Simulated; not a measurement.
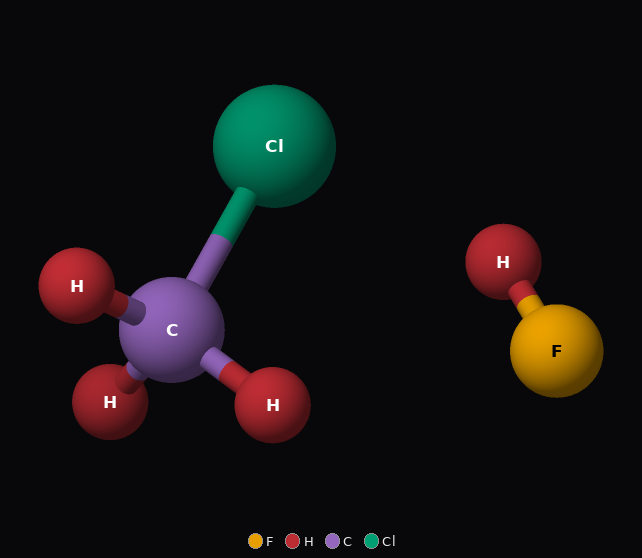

(Drawn from a calculation with the program.)

> Count the atoms of each element.

CH4ClF, 7 atoms: 1 carbon, 4 hydrogen, 1 chlorine and 1 fluorine. Judged by distances it falls into 2 fragments: HF, CH3Cl.

> How many bonds of each kind are drawn?

3 C–H, 1 C–Cl, 1 F–H.

> Describe its rings.

It has no ring.

> What is its SMILES?

CCl.F

> Name some functional groups or characteristic bonds that it holds.

Among them: C–Cl bond.

Timing: the run behind this (7 atoms in its input) took 17 s on 2 threads of Arm Neoverse V2. The host was shared, so the time is rough. The program was a development build.
